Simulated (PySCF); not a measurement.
# C₃H₇AlCl: geometry relaxation

- system: C₃H₇AlCl, multiplicity 2, SMILES [CH2][Al]([Cl])[CH2]C
- method: PBE0-D3(BJ)/def2-SVP geometry optimisation, gas phase (PySCF 2.14.0)

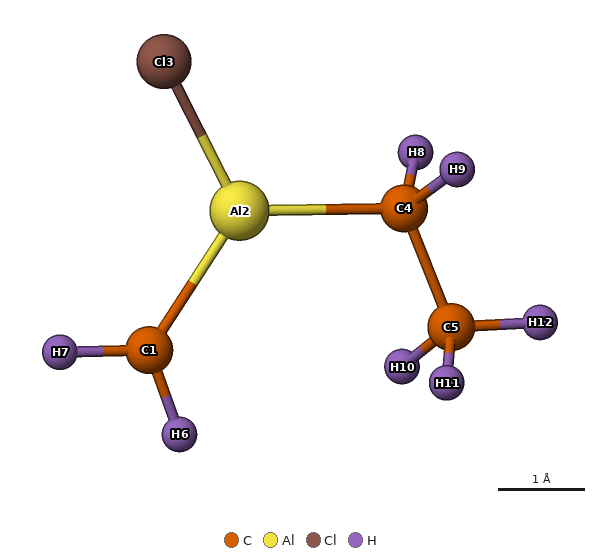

Figure 1. The input geometry (ball-and-stick view, seen at a tilt; atoms are numbered from 1 in the order of the input). Sticks mark near contacts. Bond lengths as drawn: Al–C 1.95 to 2.01 Å, Al–Cl 2.03 Å, C–C 1.53 Å and C–H 1.08 to 1.10 Å.

**The input**
```
{"job": {"xc": "PBE0", "basis": "def2-SVP", "d3": "d3bj", "grid": 1, "kind": "geom"}, "charge": 0, "multiplicity": 2}
C      1.241395    -0.341483    -0.286092
Al    -0.143481     0.625526     0.680292
Cl     0.358679     1.604605     2.390704
C     -2.050558     0.688329     0.058694
C     -2.278841    -0.044926    -1.268929
H      1.098348    -0.905137    -1.201715
H      2.276083    -0.388268     0.045774
H     -2.713985     0.256376     0.823072
H     -2.391263     1.729557    -0.043105
H     -1.981296    -1.088706    -1.187116
H     -1.687679     0.406378    -2.063648
H     -3.328174    -0.012031    -1.564098
```

The first line tells a small driver script what to run in PySCF; the rest is the geometry in Å.

Launch command:
```bash
OMP_NUM_THREADS=1 python <driver script> task.json out
```

**What the program printed**
```
step   0  E = -820.46768624  max force = 0.031930
step   1  E = -820.47120322  max force = 0.005273
step   2  E = -820.47170880  max force = 0.002860
step   3  E = -820.47189646  max force = 0.001651
step   4  E = -820.47194681  max force = 0.000706
step   5  E = -820.47196497  max force = 0.000555
step   6  E = -820.47198858  max force = 0.000572
step   7  E = -820.47199695  max force = 0.000531
step   8  E = -820.47200597  max force = 0.000354
optimisation converged
```

**Trajectory as extended XYZ (Å, eV, eV/Å), 9 frames, from step=0 to step=8**
```
12
Properties=species:S:1:pos:R:3:forces:R:3 step=0 energy=-22326.06293
C     1.2414   -0.3415   -0.2861   -0.4213   0.4084   0.4860
Al   -0.1435    0.6255    0.6803   -0.9188  -0.8371  -1.6419
Cl    0.3587    1.6046    2.3907    0.4201   0.7519   1.3147
C    -2.0506    0.6883    0.0587    0.5359  -0.2070  -0.1533
C    -2.2788   -0.0449   -1.2689    0.1468   0.3301   0.6220
H     1.0983   -0.9051   -1.2017   -0.1761  -0.2272  -0.4261
H     2.2761   -0.3883    0.0458    0.3783   0.0174   0.1655
H    -2.7140    0.2564    0.8231    0.0312  -0.0327   0.2519
H    -2.3913    1.7296   -0.0431    0.0867   0.2094   0.1068
H    -1.9813   -1.0887   -1.1871    0.0717  -0.4732  -0.1010
H    -1.6877    0.4064   -2.0636    0.1916   0.1024  -0.4313
H    -3.3282   -0.0120   -1.5641   -0.3461  -0.0424  -0.1934
12
Properties=species:S:1:pos:R:3:forces:R:3 step=1 energy=-22326.15863
C     1.3149    0.1906   -0.3716   -0.0893  -0.2711  -0.0912
Al   -0.2209    0.7705    0.6308    0.2234  -0.0370   0.1171
Cl    0.2151    1.8196    2.4267   -0.1571  -0.0266  -0.1020
C    -2.0642    0.4253    0.0919   -0.1418   0.1874   0.1062
C    -2.2768   -0.3122   -1.2289    0.0353  -0.0070  -0.0668
H     1.1966   -0.3714   -1.3120    0.0731   0.0850   0.0132
H     2.3620    0.2217   -0.0419   -0.0301   0.1128   0.0016
H    -2.5946   -0.0876    0.9175    0.0665   0.0351  -0.0286
H    -2.5404    1.4268    0.0524   -0.0113  -0.0780  -0.0062
H    -1.9371   -1.3599   -1.1772    0.0142   0.0365   0.0171
H    -1.7232    0.1596   -2.0588   -0.0353  -0.0220   0.0184
H    -3.3403   -0.3328   -1.5239    0.0526  -0.0151   0.0213
12
Properties=species:S:1:pos:R:3:forces:R:3 step=2 energy=-22326.17239
C     1.2997    0.1595   -0.3815    0.0741  -0.1000   0.0237
Al   -0.2182    0.7579    0.6405    0.0484  -0.0589  -0.0323
Cl    0.1388    1.8357    2.4317   -0.0061  -0.0471  -0.0955
C    -2.0618    0.4326    0.0960   -0.0799   0.1471   0.0303
C    -2.2620   -0.3114   -1.2229    0.0148  -0.0191   0.0029
H     1.2248   -0.3775   -1.3387   -0.0768   0.0481   0.0208
H     2.3453    0.2384   -0.0572    0.0228   0.0795   0.0423
H    -2.5912   -0.0761    0.9222    0.0073  -0.0140   0.0042
H    -2.5396    1.4309    0.0505   -0.0094  -0.0192  -0.0001
H    -1.9133   -1.3546   -1.1605    0.0151  -0.0011  -0.0013
H    -1.7092    0.1582   -2.0530   -0.0080   0.0061   0.0038
H    -3.3223   -0.3431   -1.5221   -0.0026  -0.0215   0.0012
12
Properties=species:S:1:pos:R:3:forces:R:3 step=3 energy=-22326.17749
C     1.3099    0.1467   -0.3713    0.0526  -0.0232   0.0308
Al   -0.2178    0.7435    0.6333   -0.0090  -0.0255  -0.0365
Cl    0.1400    1.8324    2.4120    0.0080  -0.0091  -0.0069
C    -2.0684    0.4383    0.0940   -0.0190   0.0849   0.0014
C    -2.2667   -0.3129   -1.2215    0.0066  -0.0175   0.0197
H     1.2363   -0.3756   -1.3350   -0.0175  -0.0038  -0.0099
H     2.3535    0.2636   -0.0488   -0.0164   0.0292   0.0083
H    -2.5940   -0.0696    0.9225   -0.0043  -0.0234   0.0138
H    -2.5472    1.4350    0.0473    0.0050   0.0039  -0.0037
H    -1.9077   -1.3521   -1.1543    0.0125  -0.0105  -0.0077
H    -1.7199    0.1576   -2.0544   -0.0027   0.0130  -0.0090
H    -3.3267   -0.3567   -1.5188   -0.0159  -0.0180  -0.0005
12
Properties=species:S:1:pos:R:3:forces:R:3 step=4 energy=-22326.17886
C     1.3209    0.1377   -0.3626   -0.0022   0.0086  -0.0106
Al   -0.2185    0.7367    0.6225   -0.0140  -0.0136  -0.0298
Cl    0.1474    1.8272    2.3962    0.0041   0.0155   0.0363
C    -2.0743    0.4453    0.0901    0.0034   0.0079  -0.0092
C    -2.2755   -0.3145   -1.2209   -0.0014  -0.0019   0.0094
H     1.2622   -0.3826   -1.3284    0.0045  -0.0179   0.0015
H     2.3582    0.2876   -0.0349   -0.0010   0.0028   0.0069
H    -2.5928   -0.0649    0.9227    0.0002  -0.0021   0.0048
H    -2.5547    1.4407    0.0441    0.0094   0.0030  -0.0075
H    -1.9020   -1.3490   -1.1539    0.0095   0.0013  -0.0034
H    -1.7421    0.1606   -2.0603   -0.0085   0.0064  -0.0050
H    -3.3376   -0.3745   -1.5096   -0.0039  -0.0101   0.0066
12
Properties=species:S:1:pos:R:3:forces:R:3 step=5 energy=-22326.17936
C     1.3256    0.1351   -0.3594   -0.0082   0.0138  -0.0155
Al   -0.2186    0.7387    0.6155   -0.0070  -0.0075  -0.0128
Cl    0.1473    1.8284    2.3904    0.0020   0.0151   0.0285
C    -2.0754    0.4484    0.0870    0.0083  -0.0128  -0.0117
C    -2.2798   -0.3150   -1.2215   -0.0055   0.0010   0.0010
H     1.2763   -0.3948   -1.3206    0.0057  -0.0147   0.0079
H     2.3595    0.2980   -0.0268    0.0002  -0.0042   0.0020
H    -2.5876   -0.0636    0.9227   -0.0015   0.0071   0.0009
H    -2.5588    1.4422    0.0416    0.0067   0.0034  -0.0043
H    -1.8933   -1.3450   -1.1576    0.0081   0.0035  -0.0026
H    -1.7601    0.1661   -2.0662   -0.0094   0.0035  -0.0008
H    -3.3439   -0.3881   -1.5003    0.0007  -0.0081   0.0073
12
Properties=species:S:1:pos:R:3:forces:R:3 step=6 energy=-22326.18000
C     1.3341    0.1318   -0.3534   -0.0103   0.0145  -0.0033
Al   -0.2179    0.7474    0.6018    0.0019   0.0058   0.0218
Cl    0.1436    1.8398    2.3790   -0.0014   0.0031  -0.0060
C    -2.0756    0.4534    0.0799    0.0158  -0.0294  -0.0156
C    -2.2877   -0.3162   -1.2235   -0.0090   0.0037  -0.0058
H     1.3007   -0.4287   -1.2978    0.0033  -0.0051   0.0086
H     2.3621    0.3160   -0.0131    0.0028  -0.0105  -0.0086
H    -2.5733   -0.0619    0.9228   -0.0084   0.0143  -0.0037
H    -2.5669    1.4430    0.0367    0.0021   0.0037   0.0030
H    -1.8695   -1.3345   -1.1706    0.0050   0.0041  -0.0006
H    -1.8029    0.1810   -2.0797   -0.0066   0.0002   0.0041
H    -3.3556   -0.4209   -1.4771    0.0046  -0.0045   0.0063
12
Properties=species:S:1:pos:R:3:forces:R:3 step=7 energy=-22326.18023
C     1.3363    0.1305   -0.3508   -0.0082   0.0078   0.0073
Al   -0.2170    0.7528    0.5979    0.0027   0.0100   0.0273
Cl    0.1411    1.8516    2.3728   -0.0014  -0.0039  -0.0184
C    -2.0743    0.4543    0.0773    0.0134  -0.0208  -0.0097
C    -2.2898   -0.3167   -1.2245   -0.0059   0.0027  -0.0047
H     1.3044   -0.4469   -1.2849    0.0022  -0.0006   0.0029
H     2.3636    0.3200   -0.0117    0.0034  -0.0080  -0.0107
H    -2.5671   -0.0613    0.9229   -0.0100   0.0097  -0.0036
H    -2.5692    1.4422    0.0353    0.0016   0.0042   0.0036
H    -1.8562   -1.3289   -1.1784    0.0034   0.0023  -0.0001
H    -1.8220    0.1891   -2.0849   -0.0037   0.0000   0.0024
H    -3.3588   -0.4364   -1.4660    0.0025  -0.0034   0.0038
12
Properties=species:S:1:pos:R:3:forces:R:3 step=8 energy=-22326.18047
C     1.3361    0.1280   -0.3486   -0.0040  -0.0016   0.0124
Al   -0.2159    0.7572    0.5973    0.0005   0.0093   0.0182
Cl    0.1398    1.8660    2.3662    0.0001  -0.0068  -0.0172
C    -2.0724    0.4545    0.0761    0.0045  -0.0059   0.0002
C    -2.2900   -0.3169   -1.2249    0.0000   0.0015  -0.0011
H     1.3003   -0.4631   -1.2738    0.0008   0.0018  -0.0034
H     2.3652    0.3191   -0.0157    0.0027  -0.0025  -0.0079
H    -2.5640   -0.0602    0.9229   -0.0073   0.0024  -0.0029
H    -2.5690    1.4416    0.0351    0.0025   0.0031   0.0007
H    -1.8438   -1.3238   -1.1848    0.0016   0.0002  -0.0001
H    -1.8357    0.1966   -2.0878   -0.0011   0.0004  -0.0003
H    -3.3594   -0.4487   -1.4571   -0.0004  -0.0020   0.0012
```

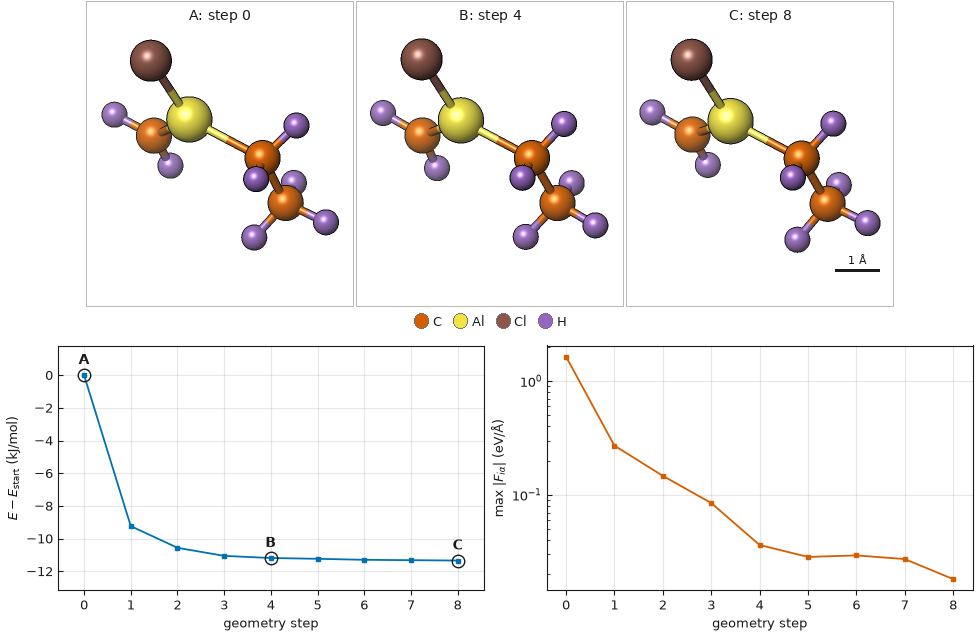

Figure 2. Frames of the relaxation (ball-and-stick view, seen at a tilt) above the curves, on which the letters mark them (steps are counted from 0).

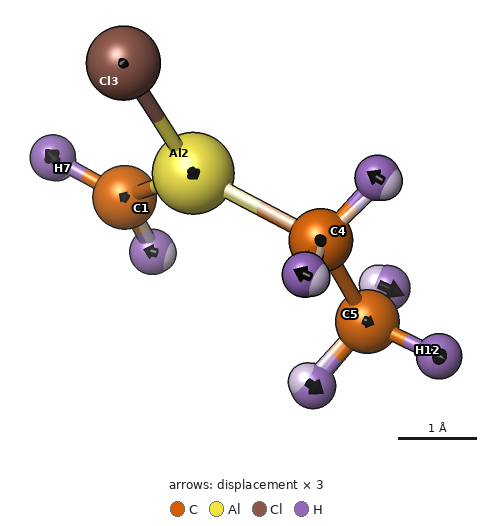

Figure 3. Start (faint) and end (solid) with the displacements as black arrows, magnified 3 times (ball-and-stick view, seen at a tilt). The two geometries are laid on each other by the best rigid fit. After 8 geometry steps the energy has fallen by 11.3 kJ/mol. The largest force component goes from 1.6 to 0.018 eV/Å. The atom that moves furthest after the best rigid fit is H10 (0.12 Å). By element the largest moves are H 0.12 Å, Al 0.06 Å, C 0.05 Å, Cl 0.04 Å. Among the contacts that change: Al2–Cl3 2.034 → 2.118 Å, Al2–C4 2.007 → 1.952 Å, C1–Al2 1.946 → 1.923 Å, C1–H6 1.085 → 1.098 Å. Among the angles that change: Al2–C4–H8 110.2° → 106.9°, C1–Al2–C4 122.5° → 125.8°, Al2–C4–H9 110.6° → 107.4°. (Atoms are counted from 1 in the order of the input.)

**Summary**

- outcome: converged
- total energy: −820.472006 hartree
- ⟨S²⟩: 0.753
- dipole moment: 2.08 D
- point group: C1
- hardware: 1 CPU thread, shared host
- wall time: 1.9 min
- peak memory: 0.62 GiB

Hardware used: one thread of Arm Neoverse N1. The machine was shared with other jobs.
